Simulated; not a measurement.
**O: single-point calculation**

The run: single-point calculation of O (Pm-3m, 1 atom in the cell). Method and program: DFT, PBE, PAW with the program's default frozen-core files, scalar-relativistic, no spin polarisation.

Its volume is 0.75 times that of the source entry. It belongs to a series of runs on one base structure; here: volume scaled by 0.75, PAW files. Figures and captions count atoms from 1; the log counts them from 0 in places.

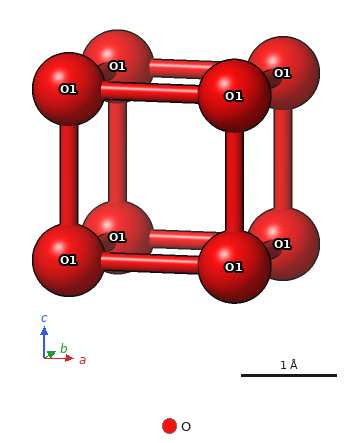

Fig. 1: The input geometry (ball-and-stick view of the cell of the calculation, seen slightly off an axis; atoms are numbered from 1 in the order of the input).

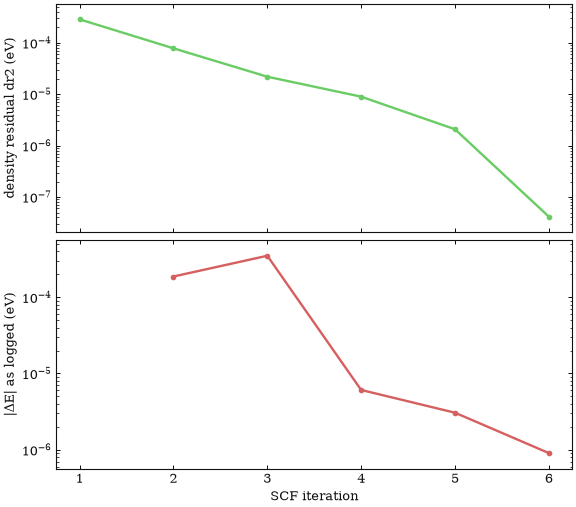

Fig. 2: Convergence of the self-consistent field: density residual dr2 and size of the energy change against the SCF iteration. The residual falls at every step.

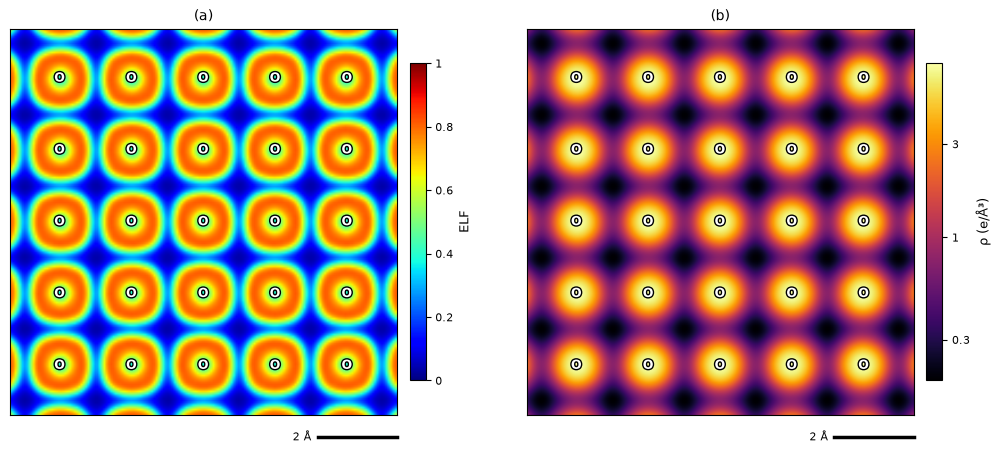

Fig. 3: (a) electron localisation function; (b) valence charge density (pseudo) on the (001) plane of the conventional cell. Atoms in the plane: O. Away from the nuclei the density in this plane falls to 0.19 e/Å³ at its lowest. The fields are those of the smooth PAW valence density.

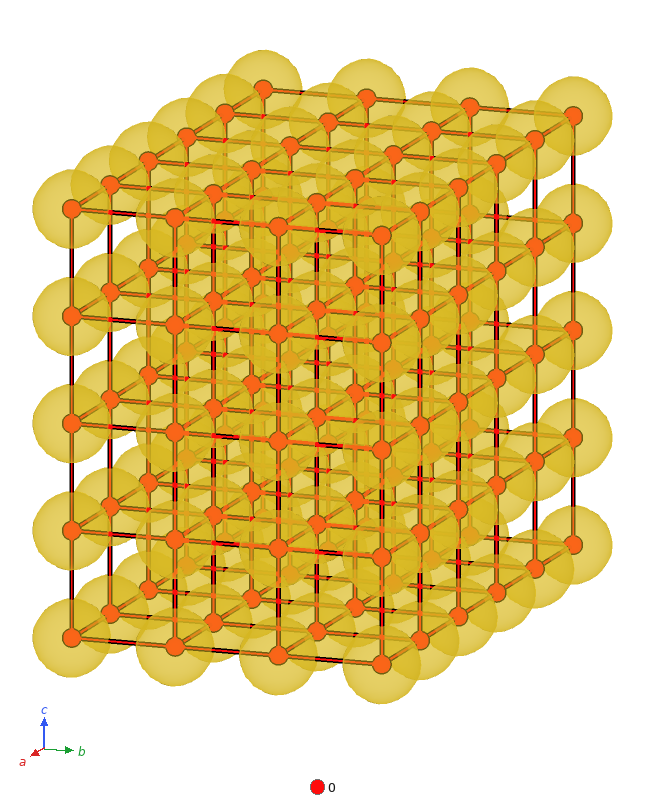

Fig. 4: Isosurface of the valence electron density at 1.5 e/Å³ (yellow), seen slightly off an axis. Sticks mark near contacts. The outline is the cell set on symmetry axes. At this value the density breaks into separate islands; it holds about 60 % of the electrons treated as valence. It is pinched off along the O–O (1.82 Å) contacts. On the grid the lowest density along these lines, outside the cores, is 0.76 e/Å³ (O–O, 1.82 Å).

These pictures come from the run below.

The input
```yaml
crystal:
  lattice:
    - [1.8152612948, 0.0, 0.0]
    - [0.0, 1.8152612948, 0.0]
    - [0.0, 0.0, 1.8152612948]
  atoms:
    - { symbol: O, position: [0.0, 0.0, 0.0] }
kpoints:
  mp_grid: { grid: [18, 18, 18] }
scf:
  occupations: { method: fermi_dirac, width: 0.1 }
hamiltonian:
  xc: pbe
  pseudopotentials: { kind: paw }
output:
  forces: true
  stress: true
  eigenvalues: true
  populations: true
  write_density: true
  write_potential: true
  elf: true
  volumetric_format: npy
```

Launched with:
```bash
dft run input.yaml --threads 1 --pin off --max-ram 2048MiB --backend cpu --events-out ev --progress --plain --runs-dir out
```

The program's output
```
Engine: dft, x86_64-unknown-linux-gnu
Pseudopotentials: kind: paw
Pseudopotential: O, paw, valence charge 6, recommended cutoff 420 eV (normal), O.paw
Functional definition: PBE
  parameter kappa = 0.804
  parameter beta = 0.06672455060314922
  exchange = pbe_x(kappa = kappa, mu = beta*pi^2/3)
  correlation = pbe_c(beta = beta)
Crystal: 1 atoms, lattice volume = 5.982 Å³
Basis set: ecut = 420 eV, 123 PW (Γ), exchange–correlation on 30×30×30 points (8 copies of the dense FFT grid, shifted against one another)
Bands: 7, of which v1, the nominal top of the filled ones, is band 3 counted from 1 (2 counted from 0)
Symmetry: 48 space group operations
Space group: Pm-3m (ITA 221), of the structure as read, at distance tolerance 1.8e-5 Å
k-points: 220 of 5832
Non-local potential: O, projectors of the file, l = 0: 2, l = 1: 2, l = 2: 1
PAW form: soft (Blöchl's): semilocal exchange-correlation on the pseudo side does not see the compensation charge
PAW one-centre angular grid: O, 110 points (default); XC on 64 Gauss nodes
Initial density: superposition of atomic densities (neutral atoms: chi_scale 0, normalization atom), corrected by the library's trained network
Initial wavefunctions: pseudopotential atomic-orbital guess
Functional: x = pbe(κ = 0.804, μ = 0.2195149727645171), c = pbe(β = 0.06672455060314922)
SCF iter   1: F=—  HF=-562.624938 eV  |F-HF|=—  |Δ(HF+E_count)|=         —  Δρ=3.44e-3  dr2=2.86e-4  ethr=1.77e-3  ⟨swp⟩=5.0  Hψ=10929  notcnv=0
preconditioner: auto → none  [metal: Δε(μ)=0.008 eV  Ē_g=31.002 eV  σ=0.100 eV  W_gap=0.02  n_scr=0 (ndim 8)  ℏωp=37.2 eV  f_vac=0.000  D(μ)=0.53/eV (n_scr^D=6)]
SCF iter   2: F=—  HF=-562.625126 eV  |F-HF|=—  |Δ(HF+E_count)|=   1.87e-4  Δρ=1.75e-3  dr2=7.81e-5  ethr=4.76e-6  ⟨swp⟩=1.9  Hψ=3755  notcnv=0
SCF iter   3: F=—  HF=-562.625475 eV  |F-HF|=—  |Δ(HF+E_count)|=   3.50e-4  Δρ=8.74e-4  dr2=2.19e-5  ethr=1.30e-6  ⟨swp⟩=2.0  Hψ=2207  notcnv=0
SCF iter   4: F=—  HF=-562.625469 eV  |F-HF|=—  |Δ(HF+E_count)|=   6.08e-6  Δρ=5.41e-4  dr2=8.96e-6  ethr=3.66e-7  ⟨swp⟩=1.0  Hψ=1540  notcnv=0
SCF iter   5: F=—  HF=-562.625466 eV  |F-HF|=—  |Δ(HF+E_count)|=   3.06e-6  Δρ=2.60e-4  dr2=2.08e-6  ethr=1.49e-7  ⟨swp⟩=1.2  Hψ=1665  notcnv=0
SCF iter   6: F=-562.625465 eV  HF=-562.625465 eV  |F-HF|=3.02e-8  |Δ(HF+E_count)|=   9.04e-7  Δρ=3.63e-5  dr2=4.15e-8  ethr=1.67e-9  ⟨swp⟩=4.5  Hψ=6650  notcnv=0
SCF 1 converged in 6 iterations: F = -562.625465 eV  dr2 = 4.15e-8
  greatest PAW one-centre occupation: 0.915 electrons in one spin orbital (limit 2), on the O atom at site 0 (counted from 0), in its partial waves of l = 0
SCF converged after 6 iterations
Free energy (F): -562.625465 eV
Harris-Foulkes:  -562.625465 eV  (|F-HF|=3.02e-8)
Internal energy: -562.608383 eV  (E = F + TS)
E sigma→0 (E₀):  -562.616924 eV
Entropy (-TS):   -0.017082 eV (-17.082 meV/atom)
Fermi energy:    11.012347 eV
--- Per-component energies (eV) ---
  E_band       = 6.264354
  E_kinetic    = 173.787770
  E_local      = -211.788956  (includes V_loc(G=0)·N_el)
  E_nonlocal   = 48.601893
  E_hartree    = 61.506927
  E_xc         = -73.657358
  E_vxc        = -94.082930  (∫ρ·V_xc dr)
  E_paw        = -155.934919  (= ΣΔE_a)
  E_vpaw       = -33.266283  (= ΣTr[D̂ρ^β])
  E_aug_tail   = 0.002178  (compensation charges beyond the density's cutoff)
  E_ewald      = -405.125919
  E_smearing   = -0.017082  (= −TS)
  E_closure    = 0.000000  (closes the sum)
  Σ components = -562.625465   (vs F -562.625465, Δ=0.00e0)
--- Forces (eV/Å), atoms counted from 1 ---
  atom   1  O      0.00000000    -0.00000000    -0.00000000
  max |Σ_I F_I| component: 1.40e-31 eV/Å
--- Stress (GPa, compression-positive) ---
       93.066478       0.000000       0.000000
        0.000000      93.066478       0.000000
        0.000000       0.000000      93.066478
  P = ⅓ Tr σ = 93.0665 GPa (930.665 kbar)
--- Band table (eV; the first three rows and the last of 220) ---
  k-point 0: bands = ["-15.2795", "12.3265", "12.3265", "12.3265", "30.7776", "39.8355", "39.8355"]
  k-point 1: bands = ["-15.1787", "11.8758", "12.3691", "12.3691", "30.9152", "39.9619", "40.1716"]
  k-point 2: bands = ["-14.8787", "10.6315", "12.4905", "12.4905", "31.2816", "40.3390", "41.0448"]
  k-point 219: bands = ["-0.8319", "5.8192", "5.8192", "5.8192", "32.3130", "32.3130", "32.3130"]
--- Löwdin populations: 1 site ---
  site symbol       q [e]
     0      O      5.9879
  spilling = 0.002011 (of n_electrons = 6.000000)
```

File populations.tsv
```
# site	symbol	l	j	q
# orbitals = lowdin
# n_electrons = 6.000000
# spilling = 0.002011
0	O	0_2S	-	1.952936
0	O	1_2P	-	4.034999
```

File rho_z.tsv
```
# z_ang	rho[e/angstrom^3]
# format = dft-planar-average/11
# lattice	1.815261295	0.000000000	0.000000000
# lattice	0.000000000	1.815261295	0.000000000
# lattice	0.000000000	0.000000000	1.815261295
# sites	1
# site	8	0.000000000	0.000000000	0.000000000
0.000000	1.962626e0
0.121017	1.854910e0
0.242035	1.561555e0
0.363052	1.169808e0
0.484070	7.949777e-1
0.605087	5.196644e-1
0.726105	3.573492e-1
0.847122	2.834927e-1
0.968139	2.834927e-1
1.089157	3.573492e-1
1.210174	5.196644e-1
1.331192	7.949777e-1
1.452209	1.169808e0
1.573226	1.561555e0
1.694244	1.854910e0
```

File v_z.tsv
```
# z_ang	v_es[eV]	v_tot[eV]
# format = dft-planar-average/11
# xc	pbe
# density_cutoff_ev	1680
# datasets	O=:simpson_from_first_knot:soft
# lattice	1.815261295	0.000000000	0.000000000
# lattice	0.000000000	1.815261295	0.000000000
# lattice	0.000000000	0.000000000	1.815261295
# sites	1
# site	8	0.000000000	0.000000000	0.000000000
0.000000	-6.445946e0	-2.336176e1
0.121017	-5.551138e0	-2.218119e1
0.242035	-3.065186e0	-1.900882e1
0.363052	5.234022e-1	-1.423868e1
0.484070	4.708415e0	-8.561434e0
0.605087	9.022256e0	-2.574777e0
0.726105	1.183452e1	1.816530e0
0.847122	1.255076e1	3.077797e0
0.968139	1.255076e1	3.077797e0
1.089157	1.183452e1	1.816530e0
1.210174	9.022256e0	-2.574777e0
1.331192	4.708415e0	-8.561434e0
1.452209	5.234022e-1	-1.423868e1
1.573226	-3.065186e0	-1.900882e1
1.694244	-5.551138e0	-2.218119e1
```

Summary

| quantity | value |
| --- | --- |
| outcome | converged |
| space group (tolerance 0.01 Å) | Pm-3m (221) |
| electrons treated | 6 |
| free energy | −562.6255 eV |
| Fermi energy | 11.012 eV |
| pressure | 93.07 GPa |
| largest force (length of the vector) | under 0.001 eV/Å |
| hardware | 1 thread of Intel Xeon (Granite Rapids), 64 GiB of memory available, shared host |
| wall time | 0.7 s |
| peak memory | 0.3 GiB |

Remarks

The cell is under a pressure of 93 GPa at this level, so it is not at its equilibrium volume.
